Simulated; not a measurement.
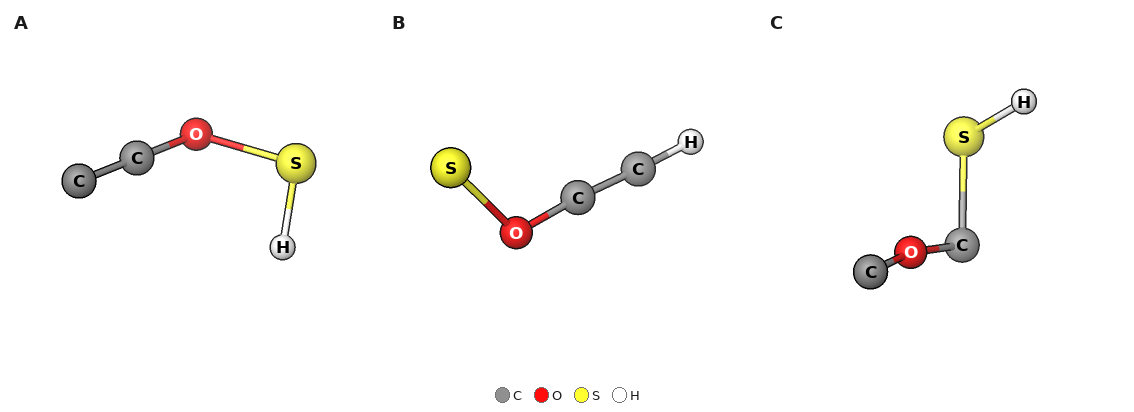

3 stationary structures of one formula. State: charge −1, singlet. Geometries: PBE0-D4/def2-TZVPD. Electronic energies: RHF-CCSD(T) (frozen core)/def2-TZVPPD, without zero-point energy. No frequency run is at hand to confirm each as a minimum.

**Which is lowest in energy, and by how much?**

B is lowest (Cs); A lies 1.726 eV above it (C1), C lies 3.401 eV above it (C1).

Timing: 3 timed runs behind this (CCSD(T)/def2-TZVPPD; inputs of 5 atoms) needed 47 to 57 s of wall time each, on 2 threads of Arm Neoverse V1. The hosts were shared, and the program was a development build.
